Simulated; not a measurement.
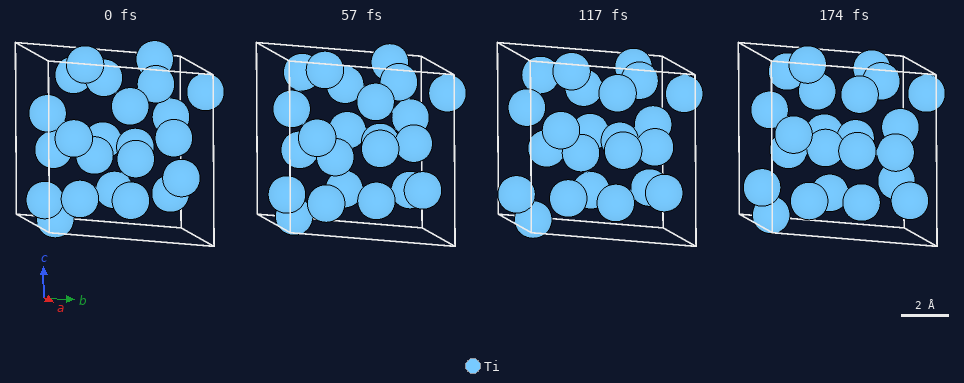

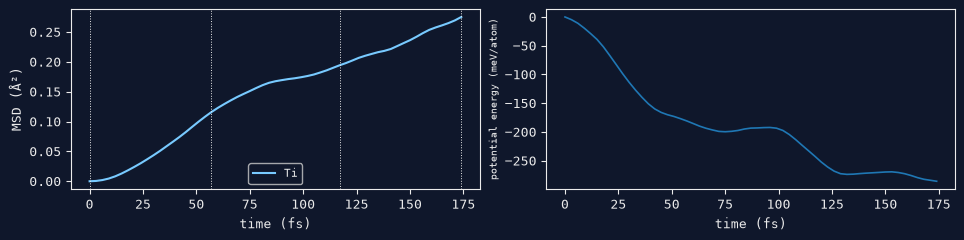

First-principles dynamics of an amorphous cell of composition Ti (22 atoms in the cell), 174 fs long. It starts from the last geometry of an earlier run, with fresh velocities. Frames and the history of the run. Style: spheres-only. Shown: the simulation cell, slightly off an axis.

The calculation used DFT PBE, scalar-relativistic, plane waves, PAW. Settings: plane-wave cutoff 420 eV; k-point mesh 1 × 1 × 1; Fermi-Dirac smearing 0.1 eV; volume 1.04 times that of the relaxed crystal; set temperature 1160 K; time step 3 fs.

The input:
```yaml
crystal:
  lattice:
    - [7.403636, 0.024252, -0.115653]
    - [0.024252, 7.258486, -0.376421]
    - [-0.115653, -0.376421, 7.422113]
  atoms:
    - { symbol: Ti, position: [0.5975700514, 0.0536364516, 0.1510084844] }
    - { symbol: Ti, position: [0.6343711365, 0.8325592449, 0.5774452266] }
    - { symbol: Ti, position: [0.3097503247, 0.4747294835, 0.8656451004] }
    - { symbol: Ti, position: [0.6077398832, 0.301327805, 0.9613048957] }
    - { symbol: Ti, position: [0.883129931, 0.827298161, 0.371620027] }
    - { symbol: Ti, position: [0.0627094041, 0.9299453493, 0.6475139604] }
    - { symbol: Ti, position: [0.1581867165, 0.5646737798, 0.2032547889] }
    - { symbol: Ti, position: [0.0006942314, 0.5273168065, 0.4709075604] }
    - { symbol: Ti, position: [0.1205217981, 0.8219523508, 0.980381603] }
    - { symbol: Ti, position: [0.4931990069, 0.7539157053, 0.8700909591] }
    - { symbol: Ti, position: [0.34111995, 0.6566759947, 0.4806860552] }
    - { symbol: Ti, position: [0.7842792717, 0.5386148503, 0.7557712056] }
    - { symbol: Ti, position: [0.4166112102, 0.1100777935, 0.6413747126] }
    - { symbol: Ti, position: [0.8595683498, 0.1799093911, 0.5482858991] }
    - { symbol: Ti, position: [0.2126362453, 0.1851812584, 0.4130627436] }
    - { symbol: Ti, position: [0.0361563538, 0.3459085763, 0.8430946318] }
    - { symbol: Ti, position: [0.6051240679, 0.5749591697, 0.1897097813] }
    - { symbol: Ti, position: [0.2620454877, 0.1832521546, 0.0147296598] }
    - { symbol: Ti, position: [0.8129542478, 0.9910863561, 0.879071603] }
    - { symbol: Ti, position: [0.5709212974, 0.3626654542, 0.4326760496] }
    - { symbol: Ti, position: [0.8700855488, 0.2127485652, 0.1995764685] }
    - { symbol: Ti, position: [0.3490133044, 0.8672168135, 0.2274890356] }
  symmetry: { detect: false }
basis:
  ecutwfc: 420
  xc_grid: 1
kpoints:
  mp_grid: { grid: [1, 1, 1], shift: [0.25, 0.25, 0.25] }
hamiltonian:
  xc: pbe
scf:
  occupations: { method: fermi_dirac, width: 0.1 }
  lower_state_search: "off"
  convergence: { dr2_threshold: 1.0e-05 }
output:
  forces: true
  stress: true
md:
  timestep: 3.0
  n_steps: 58
  ensemble: nvt_langevin
  friction: 0.03
  temperature: 1160.0
  initial_velocities: maxwell_boltzmann
  seed: 93836
```

Command:
```bash
dft run input.yaml --threads 2 --pin off --max-ram 5120MiB --backend cpu --events-out ev --progress --plain --runs-dir out
```

> Describe the run.

In the second half of the run the atoms are, in the root-mean-square, this far from where they began (common drift taken out): Ti 0.46 Å. Against the typical shortest distance between atoms in the first frame, about 2.4 Å these are large excursions, but over 174 fs one can't yet tell strong vibration from the start of diffusion. The mean temperature in the second half is 1299 K (standard deviation 189 K). The potential energy is still drifting at the end, so the run hasn't reached equilibrium. The potential energy in the second half lies on average 248 meV per atom below the first frame. The first frame is far from relaxed (forces up to 3.5 eV/Å), so much of the motion is the structure settling. The mean pressure there is 1.2 GPa.

Limits of the set-up: the k-point mesh is coarse for a cell with partly filled bands; the periodic images lie only 7.3 Å apart, so the values are limited by the cell's size.

The run took 4.4 min on 2 threads of Arm Neoverse V1 (shared host), peak memory 0.63 GiB.
